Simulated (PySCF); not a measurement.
## Electronic structure of Ge2H11NSi2 (SMILES [GeH3][NH][SiH2][SiH2][GeH3]) in real space

```csv
atom,x (Å),y (Å),z (Å)
Ge,-2.0976,-0.1709,-1.0568
N,-1.1516,-1.3361,-0.0387
Si,-0.3695,-1.0127,1.4800
Si,0.8834,0.9127,1.2070
Ge,2.2945,0.8639,-0.6630
H,-2.5307,-0.9215,-2.2770
H,-3.3081,0.3608,-0.3364
H,-1.1943,0.9687,-1.4012
H,-1.4545,-2.2924,-0.1464
H,0.4031,-2.2393,1.7302
H,-1.3526,-0.9062,2.5770
H,0.0659,2.1335,1.1083
H,1.7353,1.1304,2.3862
H,3.3160,-0.2390,-0.6609
H,3.1408,2.0855,-0.9053
H,1.6122,0.6715,-1.9878
```

Geometry: GFN2-xTB.

Method: B3LYP/def2-SVPD, SCF density, gas phase in PySCF.

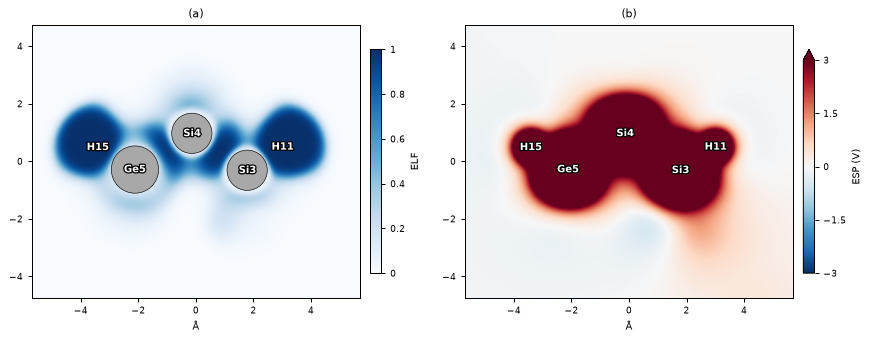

Figure 1. (a) ELF; (b) electrostatic potential on the plane of atoms Si4, Ge5 and H15. Grey discs cover the atomic cores in the ELF map.

Question: What does the map show?

Answer: Atoms in the plane: Si, Ge and H. Si–Si (2.31 Å): the ELF peaks at about 1 between the atoms: a covalent bond. Si–Ge (2.34 Å): the ELF peaks at about 0.95 between the atoms; a covalent bond. Si–H (1.48 Å): the ELF climbs to about 1 towards the hydrogen, as it does in any bond to H. Ge–H (1.51 Å): the ELF climbs to about 1 towards the hydrogen. In this plane, outside the dense part of the molecule, the potential is most negative (−0.5 V) near N2, which lies off the plane.

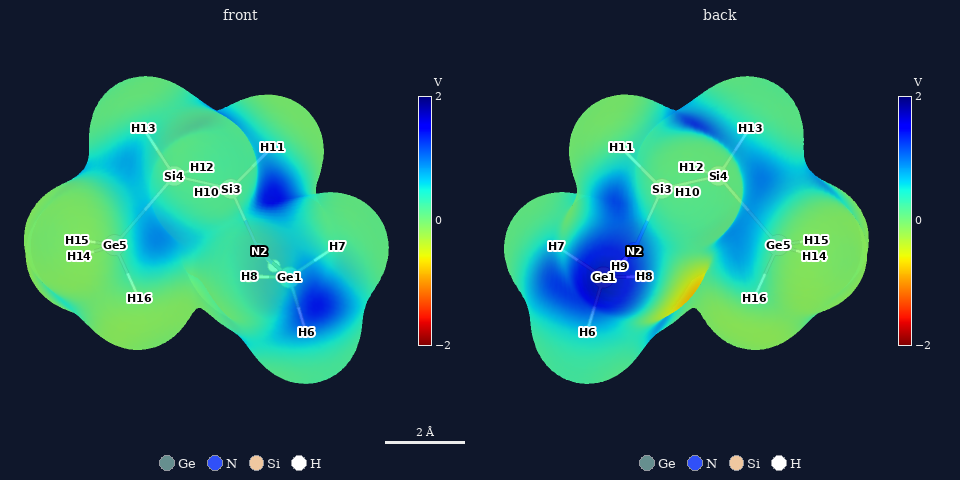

Figure 2. The electrostatic potential painted on the density surface at 0.002 e/bohr³, seen from the front and from behind; red is negative and blue positive.

Question: Which sites attract a positive test charge, and which a negative one?

Answer: A positive charge is drawn to the negative regions and a negative charge to the positive ones. The most negative region (about −0.7 V, or −16 kcal/mol for a unit charge) lies over N2, the most positive (about +1.7 V, or +39 kcal/mol for a unit charge) over H9.

Question: What dipole moment does the calculation give?

Answer: Its dipole moment is 1.26 D.

Cost: the TDDFT B3LYP/def2-SVPD run behind this (16 atoms in its input) took 84 s of wall time on one thread of Arm Neoverse V1, with a peak memory of 1.1 GiB. The host was shared with other jobs, which can slow a run.
